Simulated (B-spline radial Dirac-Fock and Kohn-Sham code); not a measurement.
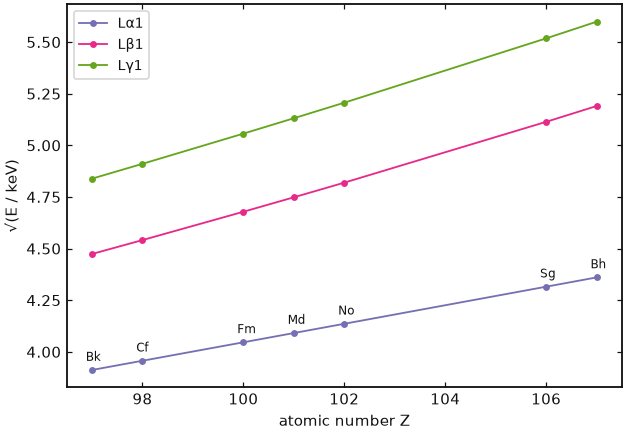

**Figure.** A Moseley plot: square roots of X-ray line energies of free neutral atoms against atomic number. System: Bk, Cf, Fm, Md, No, Sg and Bh. Level of theory: Dirac–Fock ΔSCF (average of configuration, Fermi nucleus, Breit and QED terms, no correlation); calculated with a B-spline radial atomic code.

Lα1 runs from 15.30 keV (Bk) to 19.01 keV (Bh), and its square root rises by 0.0448 √keV a unit of Z on average; Lβ1 runs from 20.02 keV (Bk) to 26.94 keV (Bh), and its square root rises by 0.0716 √keV a unit of Z on average; Lγ1 runs from 23.41 keV (Bk) to 31.34 keV (Bh), and its square root rises by 0.0760 √keV a unit of Z on average. The non-relativistic hydrogen-like slope for Lα1 is 0.0435 √keV.
